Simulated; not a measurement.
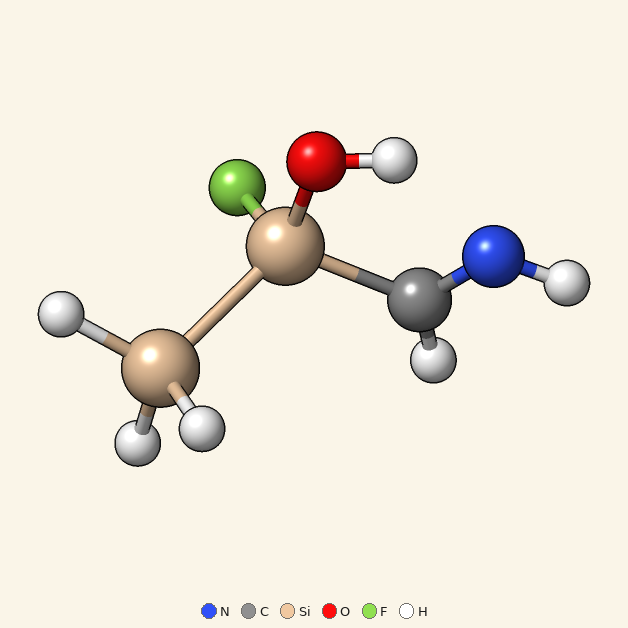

Source: calculation with the program.

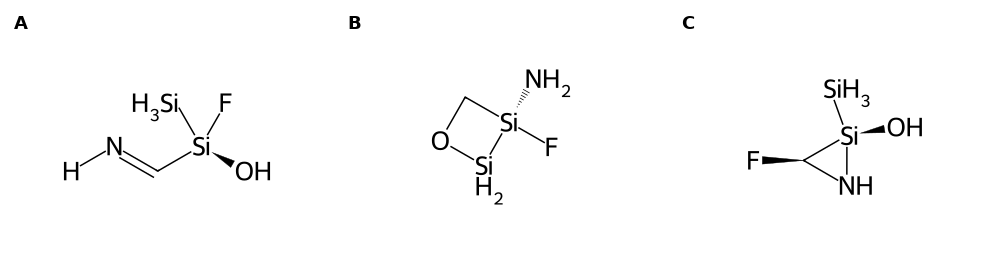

> Which structural formula matches the 3D model?

A, `[H]/N=C/[Si@@](O)(F)[SiH3]`.

Time and hardware: 3 timed runs behind this needed 29 to 45 s of wall time each, on 2 threads of AMD EPYC 7R13, plus one NVIDIA H100 GPU for one of the runs. Shared hosts and GPUs; development build.
